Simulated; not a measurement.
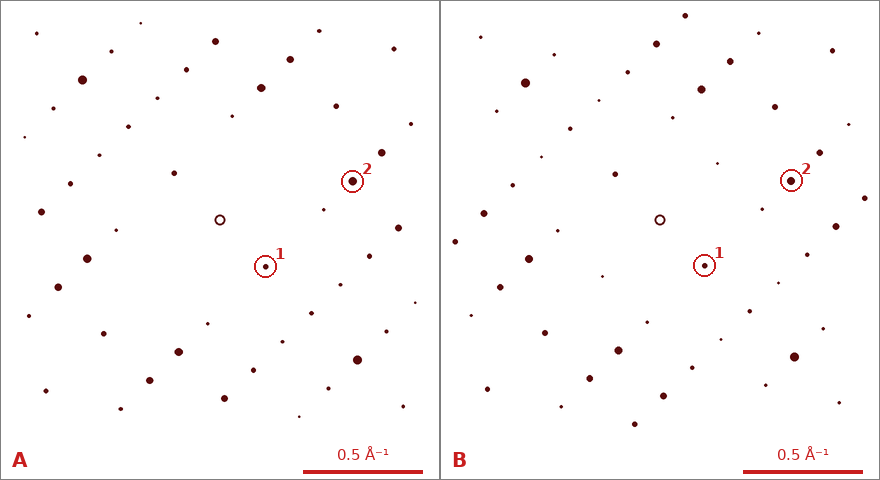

Kinematic electron diffraction patterns (120 kV, B = 0.5 Å², same scale) along [110] of the run's own cell, for the start and the end of one relaxation of As3Se2 with the program, DFT PBE, scalar-relativistic, plane waves, PAW. k mesh 6×6×6. The start is a generated model structure, and the relaxation ends in the nearest stationary point of its symmetry, not necessarily the ground state. Spot 1 is -1 1 0 and spot 2 is -1 1 3 in both.

Start structure:

```
CELL_PARAMETERS angstrom
3.63712 2.09990 5.22330
-3.63712 2.09990 5.22330
0.00000 -4.19979 5.22330
ATOMIC_POSITIONS crystal
As 0.06784 0.43216 0.75000
As 0.75000 0.06784 0.43216
As 0.43216 0.75000 0.06784
As 0.93216 0.56784 0.25000
As 0.25000 0.93216 0.56784
As 0.56784 0.25000 0.93216
Se 0.86329 0.86329 0.86329
Se 0.63671 0.63671 0.63671
Se 0.13671 0.13671 0.13671
Se 0.36329 0.36329 0.36329
```

Question: Which pattern belongs to the start structure, and which to the relaxed one?

Answer: A is the start: its cell gives d(1) = 3.637 Å, d(2) = 1.717 Å and an angle of 61.8°. B is the relaxed structure, with d(1) = 3.713 Å (+2.1 %), d(2) = 1.738 Å (+1.2 %) and 62.1°.

Question: Name reflections whose intensity changes strongly on relaxation.

Answer: 2 -2 2 goes from 8.6 to 2.9 % of the strongest spot.

Question: What did the relaxation do to the structure and the energy?

Answer: The volume changed by -1.6 % to 23.56 Å³ an atom; with the mean shift removed, the atoms moved by up to 0.05 Å relative to the cell; the space group stayed R-3c (No. 167); the free energy fell by 4.7 meV an atom. Relaxed cell: a = 6.536 Å, b = 6.536 Å, c = 6.536 Å, α = 69.23°, β = 69.23°, γ = 69.23°.

The PBE cell relaxation behind this (10 atoms in its input) took 3.5 min of wall time on one thread of Intel Xeon Platinum 8488C (Sapphire Rapids), with a peak memory of 0.85 GiB. Command: `dft run input.yaml --threads 1 --pin off --max-ram 2560MiB --backend cpu --events-out ev --progress --plain --runs-dir out`. The host was shared with other jobs. The program was a development build.
